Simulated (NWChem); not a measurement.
## Energy and gradient calculation of SiHOF2

System: SiHOF2, multiplicity 2, SMILES O[Si](F)F.
Method: HF/cc-pVDZ, UHF (NWChem 7.3.0).

The geometry comes from this level: PBE0-D4/def2-TZVP.

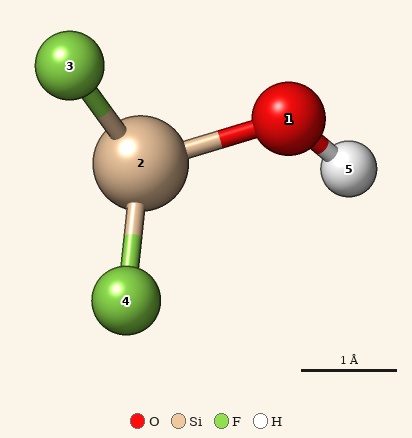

Figure 1. The input geometry (ball-and-stick view, seen at an oblique angle; atoms are numbered from 1 in the order of the input).

The input
```
start f2hosi
memory 2200 mb
geometry units au noautosym nocenter noautoz
  O      0.27363234     2.05583305    -0.40459036
  Si    -0.16421720    -0.69126182     0.90442292
  F      2.57399595    -1.76500420     1.45981343
  F     -1.50611172    -2.59138143    -1.00344457
  H     -1.17748835     2.99181440    -0.95620142
end
basis "ao basis" spherical bse
  * library cc-pVDZ
end
scf
  nopen 1
  uhf
  thresh 1e-06
  maxiter 80
  print low
end
task scf gradient
```

Run as:
```bash
nwchem f2hosi.nw > f2hosi.out
```

Output
```
Northwest Computational Chemistry Package (NWChem) 7.3.0
             --------------------------------------------------------

           Job information
           ---------------

    nwchem branch   = 7.3.0
    use scalapack   = T
    input           = f2hosi.nw
    prefix          = f2hosi.
    data base       = ./f2hosi.db
    status          = startup
    nproc           =        1

           Memory information
           ------------------

    heap     =     72089596 doubles =      550.0 Mbytes
    stack    =     72089601 doubles =      550.0 Mbytes
    global   =    144179200 doubles =     1100.0 Mbytes (distinct from heap & stack)
    total    =    288358397 doubles =     2200.0 Mbytes
    verify   = yes
    hardfail = no

           Directory information
           ---------------------

  0 permanent = .
  0 scratch   = .

                                NWChem Input Module
                                -------------------

                             Geometry "geometry" -> ""
                             -------------------------

 Output coordinates in a.u. (scale by  1.000000000 to convert to a.u.)

  No.       Tag          Charge          X              Y              Z
 ---- ---------------- ---------- -------------- -------------- --------------
    1 O                    8.0000     0.27363234     2.05583305    -0.40459036
    2 Si                  14.0000    -0.16421720    -0.69126182     0.90442292
    3 F                    9.0000     2.57399595    -1.76500420     1.45981343
    4 F                    9.0000    -1.50611172    -2.59138143    -1.00344457
    5 H                    1.0000    -1.17748835     2.99181440    -0.95620142

      Atomic Mass
      -----------

      O                 15.994910
      Si                27.976930
      F                 18.998400
      H                  1.007825

 Effective nuclear repulsion energy (a.u.)     177.1092878055

            Nuclear Dipole moment (a.u.)
            ----------------------------
        X                 Y               Z
 ---------------- ---------------- ----------------
     8.3234876400   -29.4466573500    12.5763163200

            XYZ format geometry
            -------------------
     5
 geometry
 O                     0.14480001     1.08790008    -0.21410001
 Si                   -0.08690001    -0.36580003     0.47860003
 F                     1.36210010    -0.93400007     0.77250005
 F                    -0.79700006    -1.37130010    -0.53100004
 H                    -0.62310005     1.58320011    -0.50600004

 ==============================================================================
                                internuclear distances
 ------------------------------------------------------------------------------
       center one      |      center two      | atomic units |       a.u.
 ------------------------------------------------------------------------------
    2 Si               |   1 O                |     3.07437  |     3.07437
    3 F                |   2 Si               |     2.99319  |     2.99319
    4 F                |   2 Si               |     3.00850  |     3.00850
    5 H                |   1 O                |     1.81276  |     1.81276
 ------------------------------------------------------------------------------
                         number of included internuclear distances:          4
 ==============================================================================

 ==============================================================================
                                 internuclear angles
 ------------------------------------------------------------------------------
        center 1       |       center 2       |       center 3       |  degrees
 ------------------------------------------------------------------------------
    2 Si               |   1 O                |   5 H                |   118.48
    1 O                |   2 Si               |   3 F                |   105.62
    1 O                |   2 Si               |   4 F                |   110.97
    3 F                |   2 Si               |   4 F                |   107.41
 ------------------------------------------------------------------------------
                            number of included internuclear angles:          4
 ==============================================================================

 Summary of "ao basis" -> "" (spherical)
 ------------------------------------------------------------------------------
       Tag                 Description            Shells   Functions and Types
 ---------------- ------------------------------  ------  ---------------------
 *                          cc-pVDZ                   on all atoms

                      Basis "ao basis" -> "ao basis" (spherical)
                      -----
  [basis functions not shown]

 Summary of "ao basis" -> "ao basis" (spherical)
 ------------------------------------------------------------------------------
       Tag                 Description            Shells   Functions and Types
 ---------------- ------------------------------  ------  ---------------------
 O                          cc-pVDZ                  6       14   3s2p1d
 Si                         cc-pVDZ                  8       18   4s3p1d
 F                          cc-pVDZ                  6       14   3s2p1d
 H                          cc-pVDZ                  3        5   2s1p

                                 NWChem SCF Module
                                 -----------------

  ao basis        = "ao basis"
  functions       =    65
  atoms           =     5
  alpha electrons =    21
  beta  electrons =    20
  charge          =   0.00
  wavefunction    = UHF
  input vectors   = atomic
  output vectors  = ./f2hosi.movecs
  use symmetry    = F
  symmetry adapt  = F

 Forming initial guess at       0.1s

 Starting SCF solution at       0.7s

       Final UHF  results
       ------------------

         Total SCF energy =   -563.378406859833
      One electron energy =  -1136.405626337685
      Two electron energy =    395.917931672391
 Nuclear repulsion energy =    177.109287805461

                       Sz =      0.5000
                 Sz(Sz+1) =      0.7500
                      S^2 =      0.7529

        Time for solution =     19.2s

                              NWChem Gradients Module
                              -----------------------

                         UHF ENERGY GRADIENTS

    atom               coordinates                        gradient
                 x          y          z           x          y          z
   1 O       0.273632   2.055833  -0.404590    0.011792  -0.019432   0.010541
   2 Si     -0.164217  -0.691262   0.904423    0.013501  -0.012804  -0.017788
   3 F       2.573996  -1.765004   1.459813   -0.023835   0.010377  -0.004928
   4 F      -1.506112  -2.591381  -1.003445    0.010725   0.015263   0.015991
   5 H      -1.177488   2.991814  -0.956201   -0.012182   0.006596  -0.003817

 Task  times  cpu:       26.8s     wall:       26.8s
 Total times  cpu:       26.9s     wall:       26.9s
```

Results in brief

```tsv
quantity	value
outcome	converged
total energy	−563.378407 hartree
basis functions	65
largest force	1.361 eV/Å
⟨S²⟩	0.753
hardware	1 thread of AMD EPYC (Zen 3), 16 GiB of memory available, shared host
wall time	28 s
peak memory	0.1 GiB
```
